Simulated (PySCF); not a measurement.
# C2H5N (N-methylmethanimine): MP2/ANO-RCC-MB (sfX2C)

What is the vertical ionisation energy of C2H5N (N-methylmethanimine) at MP2/ANO-RCC-MB (sfX2C)? The job is set up through a Python script.

Program for the calculation: PySCF 2.14.0.

## 1. The structure to begin with

C2H5N: 8 atoms, total charge 0, spin state singlet. As SMILES, `C=NC`. The coordinates come from a PBE0-D4/def2-TZVP relaxation.

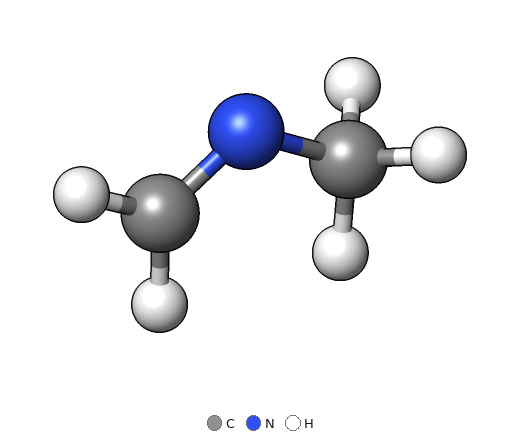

Viewed from a chosen angle; carbon grey, nitrogen blue, hydrogen white.

## 2. The energy at MP2/ANO-RCC-MB (sfX2C)

run.py

```python
from pyscf import gto, mp

system = gto.M(
    atom='''
C     -0.710300     0.748600    -0.789300
N      0.446000     0.313400    -0.558400
C      0.623700    -0.564000     0.568100
H     -1.585200     0.492200    -0.173900
H     -0.872600     1.413800    -1.636900
H     -0.302900    -0.759200     1.127700
H      1.036200    -1.514100     0.218000
H      1.365100    -0.130600     1.244700
''',
    max_memory=1860,
    charge=0,
    basis='ano-rcc-mb',
    verbose=3,
)

hf = system.RHF()
hf = hf.x2c()
hf.conv_tol = 1e-10
hf.kernel()
if not hf.converged:
    hf = hf.newton().run(hf.mo_coeff, hf.mo_occ)

pt = mp.MP2(hf, frozen=3).run()
e_tot = pt.e_tot
print('Final energy', e_tot)
```

Run with:

```console
$ OMP_NUM_THREADS=1 python run.py
```

The log of the run:

```text
converged SCF energy = -132.930503987928
E(RMP2) = -133.095880320825  E_corr = -0.165376332897171
E(SCS-RMP2) = -133.106289134245  E_corr = -0.175785146317046
Final energy -133.0958803208254
```

It took 2.1 s on 1 thread of Arm Neoverse V1, shared host; peak memory 0.13 GiB.

## 3. The doublet cation, same level

job.py

```python
from pyscf import gto, scf, mp

mol = gto.M(
    atom=[
    ('C', (-0.710300, 0.748600, -0.789300)),
    ('N', (0.446000, 0.313400, -0.558400)),
    ('C', (0.623700, -0.564000, 0.568100)),
    ('H', (-1.585200, 0.492200, -0.173900)),
    ('H', (-0.872600, 1.413800, -1.636900)),
    ('H', (-0.302900, -0.759200, 1.127700)),
    ('H', (1.036200, -1.514100, 0.218000)),
    ('H', (1.365100, -0.130600, 1.244700)),
],
    basis='ano-rcc-mb',
    spin=1,
    max_memory=1860,
    verbose=3,
    charge=1,
)

hf = scf.UHF(mol)
hf = hf.sfx2c1e()
hf.conv_tol = 1e-10
hf.kernel()
if not hf.converged:
    hf = hf.newton().run(hf.mo_coeff, hf.mo_occ)

pt = mp.MP2(hf, frozen=3).run()
e_final = pt.e_tot
print('Final energy', e_final)
```

Run with:

```console
$ OMP_NUM_THREADS=1 python job.py
```

The log of the run:

```text
converged SCF energy = -132.585236027763  <S^2> = 1.020659  2S+1 = 2.2544702
E(UMP2) = -132.724114241067  E_corr = -0.138878213303279
E(SCS-UMP2) = -132.73171704571  E_corr = -0.146481017946931
Final energy -132.72411424106656
```

Run time: 2.1 s. Hardware: 1 thread of Arm Neoverse V1, shared host; peak memory 0.13 GiB.

## 4. Results

Level: MP2/ANO-RCC-MB (sfX2C), 3 core orbitals frozen.

| quantity | value |
| --- | --- |
| singlet C2H5N: total energy | -133.09588 Eh |
| singlet C2H5N: dipole moment (Hartree–Fock density) | 1.49 D |
| singlet C2H5N: HOMO energy (Hartree–Fock orbitals) | -11.83 eV |
| singlet C2H5N: LUMO energy (Hartree–Fock orbitals) | 4.92 eV |
| singlet C2H5N: HOMO–LUMO gap (Hartree–Fock orbitals) | 16.75 eV |
| singlet C2H5N: correlation energy (3 core orbitals frozen) | -165.4 mEh |
| doublet cation: total energy | -132.72411 Eh |
| doublet cation: HOMO energy (Hartree–Fock orbitals) (highest over α and β) | -21.27 eV |
| doublet cation: LUMO energy (Hartree–Fock orbitals) (lowest over α and β) | -7.19 eV |
| doublet cation: correlation energy (3 core orbitals frozen) | -138.9 mEh |
| doublet cation: ⟨S²⟩ of the reference determinant | 1.021 |
| vertical ionisation energy (to the doublet cation) | 10.116 eV |

In words: Removing an electron at fixed nuclei costs 10.12 eV (976 kJ/mol). In a minimal basis such a difference can be off by several eV, whatever the method. Mulliken charges (singlet C2H5N) of the mean-field density run from -0.40 on C3 to +0.18 on H7; they depend strongly on the basis. ⟨S²⟩ (doublet cation) is 1.02 where a pure doublet has 0.75: the reference is spin-contaminated. Mulliken charges (doublet cation) of the mean-field density run from -0.42 on C3 to +0.31 on H4; they depend strongly on the basis.
